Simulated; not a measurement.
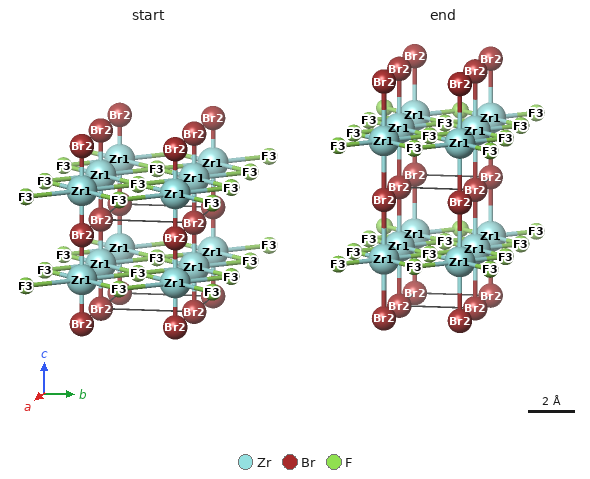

The structure of solid ZrBrF (a generated structure, set up in P4/mmm) (coarse preliminary run) before (left) and after (right) a relaxation, at one scale.

Style: ball-and-stick. Shown: the cell of the calculation, repeated 2 × 1 × 2 with one cell outlined, slightly off an axis.

Computed with an electronic-structure code, DFT PBE, scalar-relativistic, plane waves, PAW. Set-up: plane-wave cutoff 420 eV; k-point mesh 4 × 4 × 4; occupations gaussian; smearing width 0.1 eV; no spin polarisation; cell and atoms relaxed; force threshold 0.04 eV/Å; at most 70 steps.

> What changed between the two?

The energy falls by 3396 meV per atom in 12 accepted moves (15 points after the start). All forces vanish by symmetry, so only the cell relaxes. Pressure: 59.75 GPa at the start and 0.02 GPa at the end. At 3 points the geometry stayed and the basis and grid were re-selected for the new cell (energy shift of 81.0 meV per atom at most each time). No atom moves by more than 0.005 Å relative to the cell. The volume changes by −12.0 %, with a = b 4.148 → 3.374 Å (−18.7 %), c 3.932 → 5.230 Å (+33.0 %). Near-neighbour distances that change, for instance: Zr1–Zr1 4.148 → 3.374 Å, Zr1–Br2 1.966 → 2.615 Å, Zr1–F3 2.933 → 2.386 Å. The space group stays P4/mmm (No. 123). Cost: 21 s on 1 thread of Intel(R) Xeon(R) Platinum 8488C (Sapphire Rapids), with other jobs on the host, peak memory 0.39 GiB.

Limits of the set-up: the k-point mesh may be coarse for a cell with partly filled bands.
